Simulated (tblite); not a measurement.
## Saddle-point search, with input and output: C4H5F4Si (charge +1)

- system: C4H5F4Si, charge +1
- method: GFN2-xTB saddle search (eigenvector following) and harmonic vibrations, gas phase (tblite 0.8.0)

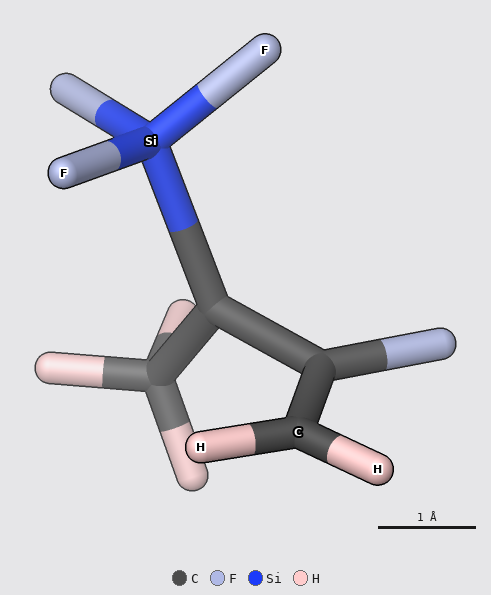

Figure 1. The input geometry (stick view, seen at a tilt).

The input:
```
{"job": {"xc": "GFN2-xTB", "basis": "xTB", "kind": "saddle"}, "charge": 1, "multiplicity": 1}
C     -1.798994     1.031213    -0.552594
C     -1.296768     0.096056     0.231234
F     -1.964374    -0.476788     1.234519
C      0.099895    -0.345230     0.076731
C      0.408161    -1.455674    -0.741963
Si     1.469086     0.730383     0.914475
F      1.637314     1.967885    -0.031016
F      2.763034    -0.155276     0.888596
F      1.036775     1.170209     2.346132
H     -1.236455     1.494048    -1.343033
H     -2.807349     1.378258    -0.384200
H      1.312136    -1.348679    -1.361657
H     -0.432814    -1.900425    -1.275358
H      0.810353    -2.185979    -0.001866
```

The first line tells a small driver script what to run in tblite; the rest is the geometry in Å.

Launched with:
```bash
OMP_NUM_THREADS=1 python <driver script> task.json out
```

Output:
```
step      E/eV     max force
  0    -853.74570   0.0459
  1    -853.75036   0.1427
  2    -853.74957   0.0390
  3    -853.75092   0.0471
  4    -853.75117   0.0920
  5    -853.75120   0.0102
  6    -853.75139   0.0142
  7    -853.75154   0.0279
  8    -853.75167   0.0328
  9    -853.75179   0.0347
 10    -853.75191   0.0346
 11    -853.75204   0.0218
 12    -853.75208   0.0195
 13    -853.75213   0.0166
 14    -853.75215   0.0112
 15    -853.75216   0.0081
 16    -853.75217   0.0041
lowest wavenumbers (cm-1): -389.3 12.1 63.2 71.4 91.8 120.7
```

Trajectory as extended XYZ (Å, eV, eV/Å), 12 frames, from step=0 to step=16:
```
14
Properties=species:S:1:pos:R:3:forces:R:3 step=0 energy=-853.74570
C    -1.7990    1.0312   -0.5526    0.0030   0.0170   0.0180
C    -1.2968    0.0961    0.2312    0.0110   0.0320   0.0310
F    -1.9644   -0.4768    1.2345    0.0190   0.0240   0.0250
C     0.0999   -0.3452    0.0767   -0.0050   0.0160  -0.0270
C     0.4082   -1.4557   -0.7420   -0.0030  -0.0070   0.0070
Si    1.4691    0.7304    0.9145    0.0000   0.0090  -0.0220
F     1.6373    1.9679   -0.0310   -0.0090   0.0210  -0.0060
F     2.7630   -0.1553    0.8886   -0.0220  -0.0230   0.0320
F     1.0368    1.1702    2.3461    0.0140  -0.0340  -0.0050
H    -1.2365    1.4940   -1.3430   -0.0080  -0.0330  -0.0130
H    -2.8073    1.3783   -0.3842   -0.0150  -0.0210  -0.0260
H     1.3121   -1.3487   -1.3617    0.0070   0.0280   0.0250
H    -0.4328   -1.9004   -1.2754    0.0120  -0.0040  -0.0210
H     0.8104   -2.1860   -0.0019   -0.0030  -0.0260  -0.0190
14
Properties=species:S:1:pos:R:3:forces:R:3 step=1 energy=-853.75036
C    -1.8186    1.0372   -0.5725    0.0010  -0.0040   0.0170
C    -1.2884    0.1241    0.2180   -0.0080   0.0210  -0.0010
F    -1.9350   -0.4497    1.2382    0.0100   0.0090  -0.0060
C     0.1059   -0.3257    0.0617    0.0010   0.0000  -0.0140
C     0.4086   -1.4603   -0.7250    0.0160  -0.0020   0.0190
Si    1.4822    0.7362    0.9058   -0.0010   0.0810   0.0580
F     1.6217    2.0254    0.0247   -0.0100  -0.0730   0.0550
F     2.7731   -0.1533    0.8270   -0.0350   0.0190   0.0110
F     1.0808    1.0851    2.3747    0.0390  -0.0410  -0.1310
H    -1.2727    1.4931   -1.3785   -0.0050  -0.0130   0.0030
H    -2.8376    1.3557   -0.4111    0.0100  -0.0100  -0.0070
H     1.3349   -1.3740   -1.3156   -0.0200   0.0060   0.0200
H    -0.4261   -1.8957   -1.2767    0.0100   0.0010  -0.0020
H     0.7711   -2.1981    0.0292   -0.0090   0.0060  -0.0220
14
Properties=species:S:1:pos:R:3:forces:R:3 step=2 energy=-853.74957
C    -1.8107    1.0330   -0.5561   -0.0040   0.0100   0.0050
C    -1.2917    0.1094    0.2294    0.0060   0.0110   0.0140
F    -1.9456   -0.4692    1.2401    0.0080   0.0100   0.0100
C     0.1037   -0.3337    0.0680   -0.0040   0.0100  -0.0100
C     0.4096   -1.4546   -0.7367    0.0060  -0.0130   0.0030
Si    1.4774    0.7355    0.9064   -0.0020  -0.0190  -0.0280
F     1.6415    1.9898   -0.0153    0.0010   0.0340  -0.0190
F     2.7641   -0.1600    0.8735    0.0020  -0.0190   0.0110
F     1.0543    1.1408    2.3499   -0.0050  -0.0060   0.0370
H    -1.2570    1.4927   -1.3544   -0.0050  -0.0110  -0.0070
H    -2.8268    1.3600   -0.3951   -0.0060  -0.0090  -0.0100
H     1.3322   -1.3582   -1.3297   -0.0030   0.0080   0.0130
H    -0.4253   -1.8873   -1.2901    0.0100  -0.0010  -0.0050
H     0.7742   -2.1983    0.0101   -0.0050  -0.0040  -0.0140
14
Properties=species:S:1:pos:R:3:forces:R:3 step=4 energy=-853.75117
C    -1.8289    1.0395   -0.5816    0.0040  -0.0020  -0.0010
C    -1.2836    0.1366    0.2092    0.0010  -0.0010  -0.0020
F    -1.9185   -0.4387    1.2373    0.0000   0.0000   0.0020
C     0.1099   -0.3164    0.0546    0.0050  -0.0050  -0.0020
C     0.4100   -1.4615   -0.7171    0.0270  -0.0170   0.0110
Si    1.4892    0.7387    0.9020    0.0130   0.0510   0.0360
F     1.6125    2.0492    0.0520   -0.0050  -0.0600   0.0420
F     2.7814   -0.1464    0.7959   -0.0360   0.0280   0.0050
F     1.1016    1.0450    2.3831    0.0250  -0.0210  -0.0860
H    -1.2931    1.4930   -1.3953    0.0010   0.0000   0.0000
H    -2.8506    1.3453   -0.4178   -0.0030   0.0020   0.0000
H     1.3511   -1.3910   -1.2860   -0.0310  -0.0040   0.0180
H    -0.4202   -1.8877   -1.2835    0.0120   0.0010   0.0050
H     0.7392   -2.2055    0.0473   -0.0120   0.0270  -0.0290
14
Properties=species:S:1:pos:R:3:forces:R:3 step=5 energy=-853.75120
C    -1.8284    1.0383   -0.5754    0.0020  -0.0050   0.0060
C    -1.2852    0.1321    0.2135   -0.0050   0.0080  -0.0040
F    -1.9216   -0.4452    1.2394    0.0030   0.0030  -0.0030
C     0.1086   -0.3186    0.0561    0.0000   0.0000  -0.0020
C     0.4099   -1.4592   -0.7217   -0.0060   0.0070   0.0010
Si    1.4873    0.7372    0.9038   -0.0060   0.0050   0.0000
F     1.6327    2.0301    0.0337   -0.0010   0.0030   0.0000
F     2.7729   -0.1582    0.8262    0.0050  -0.0050   0.0000
F     1.0864    1.0731    2.3725    0.0020  -0.0050  -0.0020
H    -1.2911    1.4942   -1.3870   -0.0020  -0.0040   0.0020
H    -2.8500    1.3456   -0.4114    0.0040  -0.0020  -0.0010
H     1.3424   -1.3780   -1.3014    0.0040   0.0020   0.0000
H    -0.4216   -1.8900   -1.2815   -0.0020  -0.0010  -0.0010
H     0.7575   -2.2014    0.0332    0.0020  -0.0060   0.0050
14
Properties=species:S:1:pos:R:3:forces:R:3 step=7 energy=-853.75154
C    -1.8259    1.0400   -0.5879    0.0010   0.0000   0.0000
C    -1.2838    0.1394    0.2076    0.0000   0.0000   0.0000
F    -1.9210   -0.4298    1.2377    0.0000   0.0010  -0.0010
C     0.1090   -0.3164    0.0554    0.0010   0.0000   0.0000
C     0.4079   -1.4646   -0.7119    0.0010   0.0000   0.0010
Si    1.4885    0.7393    0.9019    0.0110   0.0130   0.0090
F     1.5956    2.0613    0.0704   -0.0020  -0.0210   0.0150
F     2.7855   -0.1350    0.7745   -0.0180   0.0140   0.0010
F     1.1128    1.0199    2.3897    0.0080  -0.0060  -0.0260
H    -1.2880    1.4887   -1.4029    0.0000   0.0000   0.0000
H    -2.8472    1.3493   -0.4269    0.0000   0.0000   0.0000
H     1.3451   -1.3933   -1.2855   -0.0010   0.0000   0.0010
H    -0.4230   -1.8947   -1.2734    0.0000   0.0000   0.0000
H     0.7446   -2.2041    0.0512   -0.0010   0.0010  -0.0010
14
Properties=species:S:1:pos:R:3:forces:R:3 step=8 energy=-853.75167
C    -1.8234    1.0408   -0.5943    0.0010  -0.0010   0.0000
C    -1.2836    0.1424    0.2053   -0.0010   0.0010   0.0000
F    -1.9229   -0.4218    1.2369    0.0000   0.0010  -0.0010
C     0.1087   -0.3162    0.0562    0.0010   0.0000   0.0000
C     0.4065   -1.4676   -0.7067    0.0000   0.0010   0.0010
Si    1.4884    0.7399    0.9016    0.0140   0.0150   0.0110
F     1.5751    2.0755    0.0895   -0.0020  -0.0260   0.0170
F     2.7913   -0.1217    0.7481   -0.0230   0.0160   0.0020
F     1.1270    0.9937    2.3979    0.0090  -0.0060  -0.0310
H    -1.2838    1.4855   -1.4104    0.0000   0.0000   0.0000
H    -2.8444    1.3523   -0.4357    0.0000   0.0000   0.0000
H     1.3442   -1.3995   -1.2799    0.0000   0.0000   0.0000
H    -0.4245   -1.8985   -1.2675    0.0000   0.0000   0.0000
H     0.7416   -2.2049    0.0590    0.0000   0.0000   0.0010
14
Properties=species:S:1:pos:R:3:forces:R:3 step=10 energy=-853.75191
C    -1.8185    1.0417   -0.6051    0.0010  -0.0010   0.0010
C    -1.2826    0.1468    0.2010   -0.0010   0.0010   0.0000
F    -1.9252   -0.4098    1.2346    0.0010   0.0010  -0.0010
C     0.1090   -0.3155    0.0567    0.0000   0.0000   0.0000
C     0.4052   -1.4726   -0.6983   -0.0010   0.0020   0.0000
Si    1.4891    0.7428    0.8991    0.0150   0.0140   0.0120
F     1.5344    2.1032    0.1264   -0.0010  -0.0260   0.0160
F     2.8028   -0.0913    0.6946   -0.0240   0.0160   0.0040
F     1.1565    0.9434    2.4104    0.0090  -0.0050  -0.0330
H    -1.2762    1.4803   -1.4227    0.0000   0.0000   0.0010
H    -2.8391    1.3567   -0.4504    0.0000   0.0000   0.0000
H     1.3500   -1.4178   -1.2602    0.0010   0.0000   0.0000
H    -0.4240   -1.8999   -1.2646    0.0000   0.0000   0.0000
H     0.7189   -2.2081    0.0784    0.0000  -0.0010   0.0010
14
Properties=species:S:1:pos:R:3:forces:R:3 step=11 energy=-853.75204
C    -1.8154    1.0422   -0.6122    0.0000   0.0000   0.0000
C    -1.2821    0.1497    0.1983    0.0000   0.0000   0.0000
F    -1.9270   -0.4016    1.2332    0.0000   0.0000  -0.0010
C     0.1090   -0.3150    0.0572    0.0010   0.0000   0.0000
C     0.4041   -1.4757   -0.6927    0.0010   0.0000   0.0010
Si    1.4894    0.7445    0.8978    0.0090   0.0100   0.0070
F     1.5092    2.1196    0.1514    0.0000  -0.0180   0.0100
F     2.8087   -0.0715    0.6612   -0.0150   0.0100   0.0020
F     1.1760    0.9111    2.4171    0.0050  -0.0030  -0.0210
H    -1.2712    1.4766   -1.4308    0.0000   0.0000   0.0000
H    -2.8357    1.3596   -0.4603    0.0000   0.0000   0.0000
H     1.3525   -1.4284   -1.2491   -0.0010   0.0000   0.0010
H    -0.4243   -1.9017   -1.2614    0.0000   0.0000   0.0000
H     0.7069   -2.2095    0.0903   -0.0010   0.0010  -0.0010
14
Properties=species:S:1:pos:R:3:forces:R:3 step=13 energy=-853.75213
C    -1.8118    1.0428   -0.6214    0.0000   0.0000   0.0000
C    -1.2818    0.1537    0.1949    0.0000   0.0000   0.0000
F    -1.9295   -0.3908    1.2316    0.0000   0.0000   0.0000
C     0.1087   -0.3143    0.0580    0.0010   0.0000   0.0000
C     0.4025   -1.4795   -0.6854    0.0010  -0.0010   0.0010
Si    1.4896    0.7461    0.8966    0.0070   0.0070   0.0060
F     1.4794    2.1382    0.1829    0.0000  -0.0140   0.0080
F     2.8149   -0.0475    0.6213   -0.0120   0.0070   0.0020
F     1.2002    0.8716    2.4247    0.0040  -0.0020  -0.0160
H    -1.2652    1.4718   -1.4413    0.0000   0.0000   0.0000
H    -2.8316    1.3632   -0.4731    0.0000   0.0000   0.0000
H     1.3537   -1.4396   -1.2372   -0.0010   0.0000   0.0010
H    -0.4253   -1.9051   -1.2554    0.0000   0.0000   0.0000
H     0.6961   -2.2106    0.1037   -0.0010   0.0010  -0.0010
14
Properties=species:S:1:pos:R:3:forces:R:3 step=14 energy=-853.75215
C    -1.8104    1.0431   -0.6251    0.0000   0.0000   0.0000
C    -1.2818    0.1553    0.1936    0.0000   0.0000   0.0000
F    -1.9307   -0.3863    1.2310    0.0000   0.0000   0.0000
C     0.1084   -0.3141    0.0585    0.0000   0.0000   0.0000
C     0.4017   -1.4810   -0.6824   -0.0010   0.0010   0.0000
Si    1.4896    0.7465    0.8965    0.0040   0.0040   0.0040
F     1.4688    2.1444    0.1949    0.0000  -0.0090   0.0050
F     2.8167   -0.0389    0.6071   -0.0070   0.0050   0.0020
F     1.2092    0.8570    2.4274    0.0020  -0.0010  -0.0110
H    -1.2629    1.4698   -1.4454    0.0000   0.0000   0.0000
H    -2.8301    1.3647   -0.4781    0.0000   0.0000   0.0000
H     1.3531   -1.4426   -1.2339    0.0010   0.0000   0.0000
H    -0.4261   -1.9072   -1.2520    0.0000   0.0000   0.0000
H     0.6945   -2.2107    0.1080    0.0000  -0.0010   0.0010
14
Properties=species:S:1:pos:R:3:forces:R:3 step=16 energy=-853.75217
C    -1.8079    1.0435   -0.6318    0.0000   0.0000   0.0000
C    -1.2817    0.1582    0.1911    0.0000   0.0000   0.0000
F    -1.9327   -0.3783    1.2298    0.0000   0.0000   0.0000
C     0.1080   -0.3136    0.0592    0.0000   0.0000   0.0000
C     0.4004   -1.4836   -0.6770    0.0000   0.0000   0.0000
Si    1.4897    0.7475    0.8959    0.0020   0.0010   0.0010
F     1.4486    2.1563    0.2182    0.0000  -0.0030   0.0020
F     2.8199   -0.0217    0.5796   -0.0020   0.0020   0.0010
F     1.2268    0.8291    2.4317    0.0010   0.0000  -0.0040
H    -1.2587    1.4662   -1.4531    0.0000   0.0000   0.0000
H    -2.8273    1.3673   -0.4875    0.0000   0.0000   0.0000
H     1.3530   -1.4495   -1.2266    0.0000   0.0000   0.0000
H    -0.4272   -1.9102   -1.2466    0.0000   0.0000   0.0000
H     0.6891   -2.2111    0.1171    0.0000   0.0000   0.0000
```

Summary:

```json
{"quantity": "outcome", "value": "converged"}
{"quantity": "total energy", "value": "−853.7522 eV"}
{"quantity": "point group", "value": "C1"}
{"quantity": "hardware", "value": "1 CPU thread, shared host"}
{"quantity": "wall time", "value": "4.5 s"}
{"quantity": "peak memory", "value": "0.2 GiB"}
```

Hardware: one thread of Intel Xeon Platinum 8581C. The machine was shared with other jobs.
